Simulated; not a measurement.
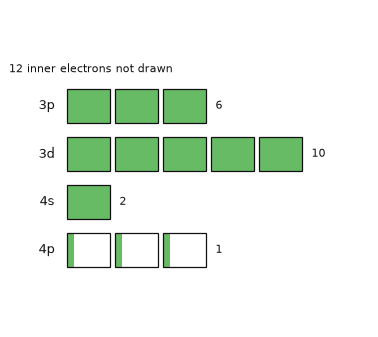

*The outer shells as the input fills them: a box for each of the 2l + 1 orbitals, shaded by the share of the shell that is filled, with the electron count at the right.*

**Run report: Zn⁻, atomic calculation**

Zn⁻, configuration [Ar] 3d10 4s2 4p1. Level asked for: scalar-relativistic Kohn-Sham, PBEsol, spin-polarised, spherical densities, point nucleus (a radial solver).

**The input**
```
Z 30
configuration [Ar] 3d10 4s2 4p1
relativity scalar-relativistic
functional pbe_sol,pbe_sol
spin polarised
nucleus point
c 137.035999084
```

Energies in input and log are in hartree, lengths in bohr.

**Output**
```
1s      1   1.0000        -349.74045168
2s      1   1.0000         -42.51600409
2p      1   3.0000         -36.86366301
3s      1   1.0000          -4.72283660
3p      1   3.0000          -3.04454900
3d      1   5.0000          -0.35920237
4s      1   1.0000          -0.21545190
4p      1   1.0000          -0.03140284
1s      2   1.0000        -349.74071988
2s      2   1.0000         -42.51661749
2p      2   3.0000         -36.86424129
3s      2   1.0000          -4.72374585
3p      2   3.0000          -3.04537586
3d      2   5.0000          -0.35868466
4s      2   1.0000          -0.19794497
4p      2   0.0000          -0.14738555
Etot -1794.5407749515207
Ekin 1823.6767162939923
Encl -4336.142715110529
Eh 788.2249612334945
Exc -70.29973736847849
err 0.30050342677872355
it 158
```

**Outcome**

- outcome: not converged
- total energy: −1794.5408 hartree
- kinetic energy: 1823.6767 hartree
- electron–nucleus energy: −4336.1427 hartree
- Hartree energy: 788.224961 hartree
- exchange–correlation energy: −70.299737 hartree
- SCF iterations: 158
- hardware: 1 CPU thread, shared host
- wall time: 2.1 s

**Diagnosis**

The run did not meet its convergence test in 158 iterations, so its last values are not results.
